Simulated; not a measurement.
## BH2 (SMILES [BH2]): the energy, rung by rung

BH2 has 3 atoms, charge 0, and is taken as a doublet. SMILES: `[BH2]`. The shape is that of a PBE0-D4/def2-TZVP optimisation. The run starts from this shape.

```
atom    x (Å)    y (Å)    z (Å)
   B   0.2651  -0.1677   0.1297
   H   0.2921   1.0149   0.2708
   H  -0.5572  -0.8473  -0.4006
```

Each level gives the adiabatic ionisation energy (to the singlet cation, no zero-point term) (eV). The values are calculated.

```csv
level,kind,program,value (eV),less CCSD(T)/def2-TZVP,CPU time (all runs)
USVWN5/def2-TZVP,LDA,unnamed code,8.37,+0.28,2.9 s
UPBE-D3(BJ)/def2-TZVP,GGA,unnamed code,8.38,+0.29,5.4 s
U-r2SCAN/def2-TZVP,meta-GGA,unnamed code,8.47,+0.38,7 s
UB3LYP-D4/def2-TZVP,global hybrid,unnamed code,8.35,+0.26,5.2 s
UCCSD(T)/def2-TZVP,coupled cluster or CI,unnamed code,8.09,0.00,28 s
```

Differences are taken from UCCSD(T)/def2-TZVP for orientation; it has basis-set and higher-order errors of its own. The values span 8.09 to 8.47 eV. Times are those of the runs behind each value, whatever else they computed, on shared processors: orders of magnitude only.

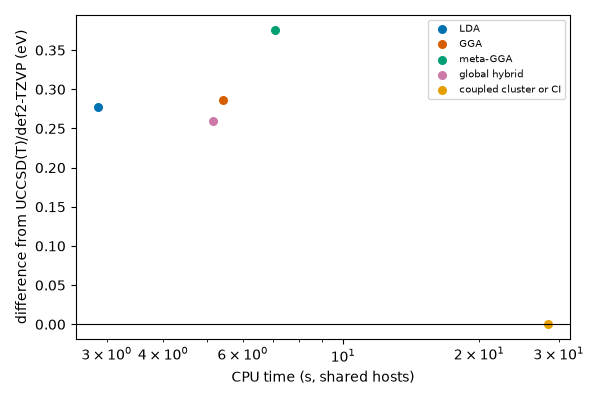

Difference from UCCSD(T)/def2-TZVP against processor time, one point a level.
